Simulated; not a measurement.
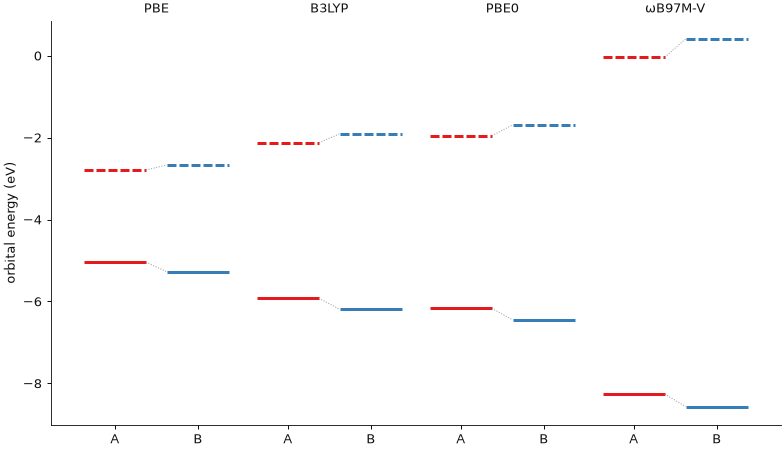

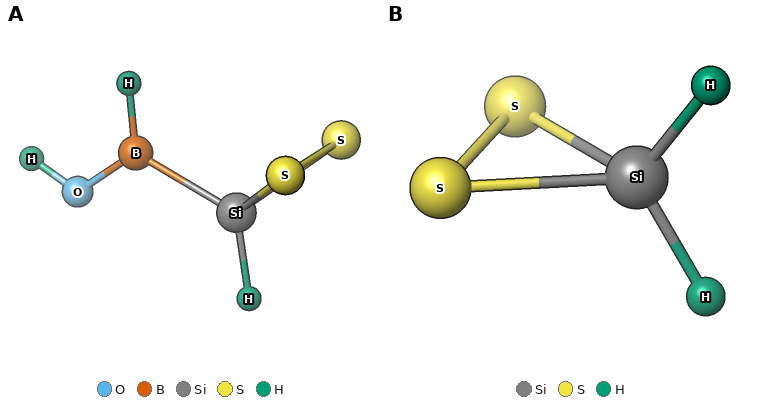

One change: A, BSiH₃S₂O (SMILES OB[SiH]1SS1), becomes B, SiH₂S₂ (SMILES [SiH2]1SS1). BH₂O (bound through B) on Si is replaced by H. HOMO (solid) and LUMO (dashed) computed in def2-TZVPP at PBE0-D4/def2-TZVP geometries, both minima by their frequencies, gas phase. Empty levels above zero depend strongly on the basis.

What does the change do to HOMO and LUMO?

PBE: the HOMO falls by 0.23 eV, the LUMO rises by 0.13 eV, and the separation goes from 2.25 to 2.61 eV. B3LYP: the HOMO falls by 0.27 eV, the LUMO rises by 0.22 eV, and the separation goes from 3.80 to 4.28 eV. PBE0: the HOMO falls by 0.28 eV, the LUMO rises by 0.27 eV, and the separation goes from 4.22 to 4.76 eV. ωB97M-V: the HOMO falls by 0.31 eV, the LUMO rises by 0.45 eV, and the separation goes from 8.22 to 8.98 eV.

Do the functionals agree on the effect?

They agree on the direction for both levels; the HOMO shift lies between −0.31 and −0.23 eV and the LUMO shift between 0.13 and 0.45 eV, while the separations themselves differ by up to 6.4 eV between functionals.

Note: one conformer of each flexible molecule.
